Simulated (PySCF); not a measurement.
C$_{6}$H$_{14}$Si$_{3}$

The calculation's input:

```
{"job": {"kind": "nmr", "xc": "PBE0", "basis": "pcSseg-1"}, "charge": 0, "multiplicity": 1}
C      2.874580     1.389724    -0.967918
C      2.355599     0.724864    -0.115922
C      1.695351    -0.074681     0.880374
Si     1.411815    -1.838955     0.198986
C      0.172143    -1.731342    -1.231920
Si    -1.464964    -0.877191    -0.790272
C     -1.110258     0.850289    -0.068159
C     -2.409093     1.561826     0.302023
Si     0.076898     0.789941     1.416402
H      3.347896     1.972676    -1.700215
H      2.349521    -0.140831     1.753092
H      0.885928    -2.679280     1.284225
H      2.691340    -2.400737    -0.261359
H      0.639910    -1.197426    -2.058701
H     -0.041463    -2.732916    -1.599538
H     -2.196893    -1.682769     0.200078
H     -2.309083    -0.749184    -1.991478
H     -0.618135     1.439368    -0.849667
H     -3.074487     1.633151    -0.557022
H     -2.215650     2.569648     0.666496
H     -2.932700     1.017994     1.085253
H     -0.516683     0.031517     2.528904
H      0.383677     2.151300     1.886417
```

Launched as:

```sh
OMP_NUM_THREADS=1 python probes_run.py task.json out
```

Geometry: GFN2-xTB.

The calculation used PBE0/pcSseg-1, SCF density, gas phase, non-relativistic in PySCF.

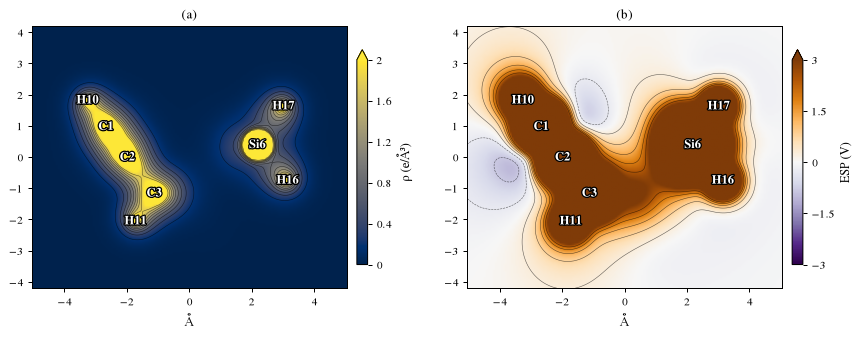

Figure 1. (a) total electron density; (b) electrostatic potential on the plane of atoms H16, Si6 and H17.

Describe what can be read from this map.

Answer. The plane passes through C, Si and H nuclei.
C–C (1.20 Å): the density is about 2.7 e/Å³ at the midpoint.
C–H (1.05 Å): ρ at the midpoint is about 2.1 e/Å³.
Si–H (1.47 Å): the density is about 0.8 e/Å³ at the midpoint.
In this plane, outside the dense part of the molecule, the potential is most negative (−1.0 V) near C1.

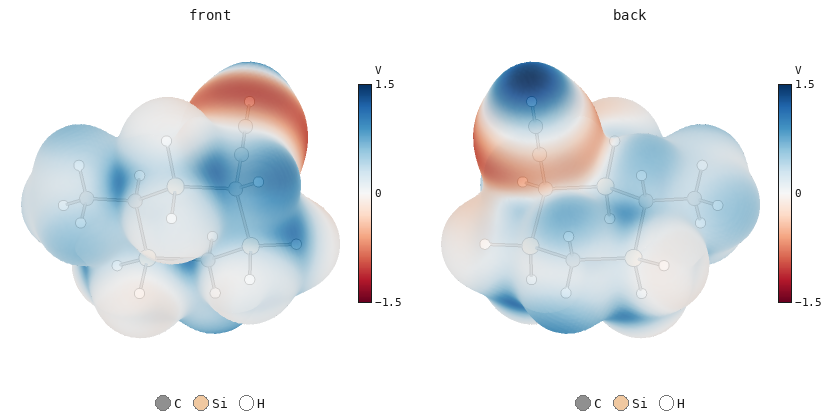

Figure 2. The molecular electrostatic potential painted on the density surface at 0.002 e/bohr³, seen from the front and from behind; red is negative and blue positive.

Which sites attract a positive test charge, and which a negative one?

Answer. A positive charge is drawn to the negative regions and a negative charge to the positive ones. The most negative region (about −0.9 V) lies over C1 and C2, the most positive (about +1.4 V) over H10.

How polar is the molecule by this calculation?

Answer. Its dipole moment is 0.52 D.

The PBE0/pcSseg-1 NMR shielding run behind this (23 atoms in its input) took 73 s (wall time) on one thread of Arm Neoverse V1, with a peak memory of 1.1 GiB. The host was shared with other jobs, which can slow a run.
